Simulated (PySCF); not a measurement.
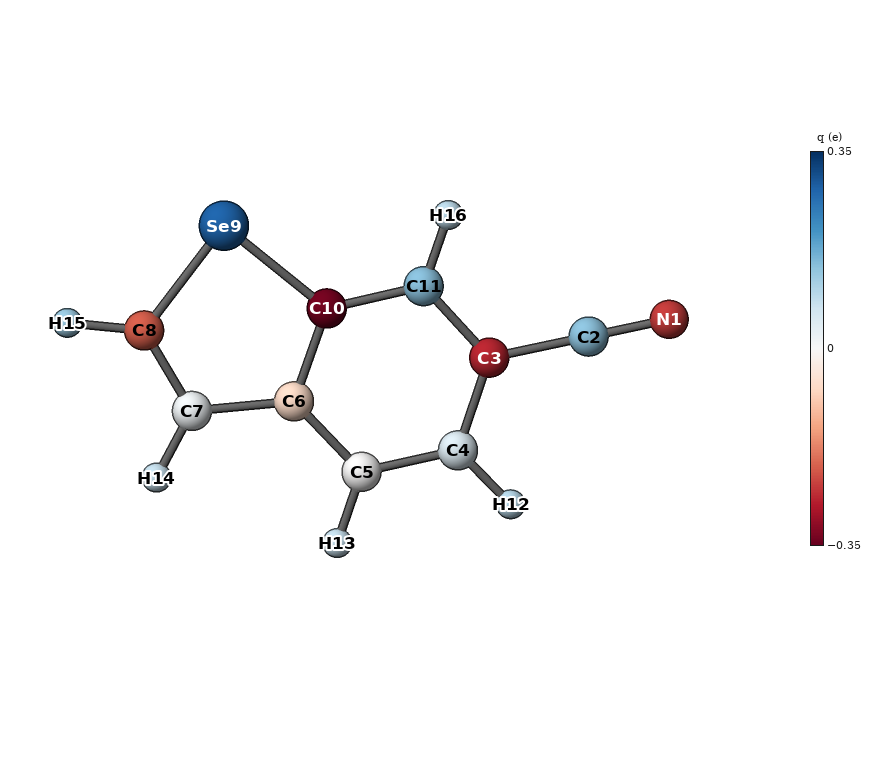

Atoms are coloured by their Mulliken charges. Computed geometry: GFN2-xTB optimisation. No frequency run is at hand to confirm it as a minimum. Properties computed with PBE0/pcSseg-1, gas phase (PySCF 2.14.0).

### Which atom carries the highest charge (most positive or least negative)?

Se9 (0.28 e).

### And the lowest?

C10 (−0.33 e).

Give the Mulliken charges atom by atom.

| atom | value (e) |
| --- | --- |
| N1 | −0.24 |
| C2 | 0.14 |
| C3 | −0.26 |
| C4 | 0.05 |
| C5 | 0.00 |
| C6 | −0.07 |
| C7 | 0.01 |
| C8 | −0.21 |
| Se9 | 0.28 |
| C10 | −0.33 |
| C11 | 0.15 |
| H12 | 0.10 |
| H13 | 0.08 |
| H14 | 0.08 |
| H15 | 0.13 |
| H16 | 0.09 |

Mulliken values depend strongly on the basis set and can even reverse the polarity of a bond. The geometry is semi-empirical. Around Se such bond lengths and angles can be off by a tenth of an ångström or more and by several degrees, and values that hang on the shape move with them.

Timing: the PBE0/pcSseg-1 NMR shielding run behind this (16 atoms in its input) took 86 s of wall time on one thread (processor not recorded).
